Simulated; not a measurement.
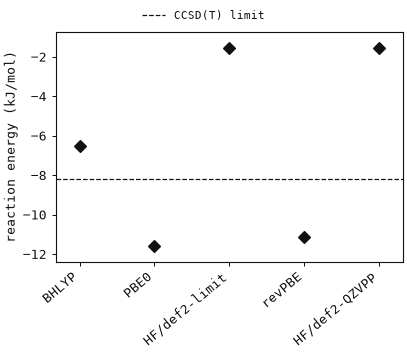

Electronic reaction energy of GeH₄S₃ ([SH][GeH]([SH])[SH]) + BH₂SCl (SBCl) → GeH₄S₂ ([SH][GeH2][SH]) + BH₂S₂Cl (SB(S)Cl) (SMILES in brackets) at several levels (functionals in def2-TZVPP unless a basis is named), isolated molecules at PBE0-D4 triple-zeta geometries, minima by their frequencies, no zero-point or thermal terms. The line is frozen-core CCSD(T) at the basis limit (MP2 extrapolated from triple and quadruple zeta, plus CCSD(T) less MP2 in a smaller set).

Question: Which level comes closest to the line (CCSD(T) limit), and which misses most?

Answer: Closest BHLYP (−6.5 kJ/mol), against −8.2 kJ/mol; farthest HF/def2-QZVPP (−1.5 kJ/mol).

Question: Give the values.

Answer:
| level | kJ/mol | less CCSD(T) limit |
| --- | --- | --- |
| BHLYP | −6.5 | 1.7 |
| PBE0 | −11.6 | −3.4 |
| HF/def2-limit | −1.6 | 6.6 |
| revPBE | −11.1 | −2.9 |
| HF/def2-QZVPP | −1.5 | 6.6 |
| CCSD(T) limit | −8.2 | 0.0 |

Known limits of this run: no scalar relativity up to krypton; outer-core shells are correlated without core-valence functions, which makes the correlated values less sure.
